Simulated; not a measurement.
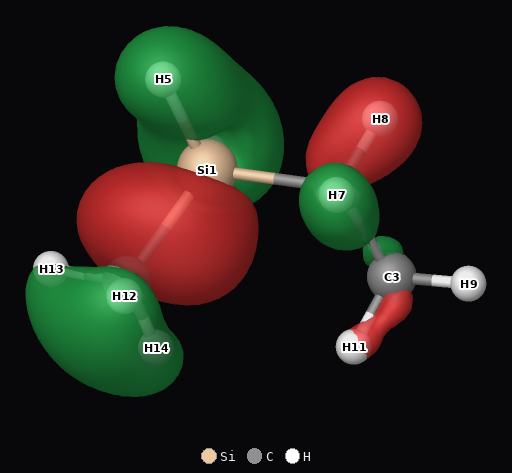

Figure. C3H10Si. The HOMO−1 at ±0.1 Å⁻³ᐟ² (green and red are the two phases), seen across its widest extent.

The reactant side of a reaction path; geometry: PBE0-D4/def2-TZVP.

Theory: RKS PBE0-D4/def2-TZVPP.

| atom | x (Å) | y (Å) | z (Å) |
| --- | --- | --- | --- |
| Si | -0.0517 | 1.0950 | 0.4143 |
| C | 1.0163 | -0.4446 | 0.5443 |
| C | 1.0652 | -1.2729 | -0.7365 |
| H | 0.5051 | 1.9870 | -0.6452 |
| H | -0.0046 | 1.8422 | 1.7045 |
| C | -1.8289 | 0.6760 | -0.0023 |
| H | 0.6424 | -1.0519 | 1.3766 |
| H | 2.0257 | -0.1313 | 0.8326 |
| H | 1.7131 | -2.1467 | -0.6285 |
| H | 1.4453 | -0.6854 | -1.5768 |
| H | 0.0736 | -1.6371 | -1.0174 |
| H | -2.2641 | 0.0233 | 0.7588 |
| H | -2.4389 | 1.5805 | -0.0584 |
| H | -1.8982 | 0.1659 | -0.9660 |

Q: Describe this orbital and give its energy.

A: By Hirshfeld shares it lies mainly on C6 (about 35 %), Si1 (about 25 %) and H4 (about 10 %). Its energy is −8.83 eV.

Timing: the PBE0-D4/def2-TZVPP run behind this (14 atoms in its input) needed 2.5 s of wall time on 4 threads of Arm Neoverse V2. The command was `dft run in.yaml --threads 4 --pin off --events-out ev --progress --plain --max-ram 9574MiB`. The host was shared, and the program was a development build.
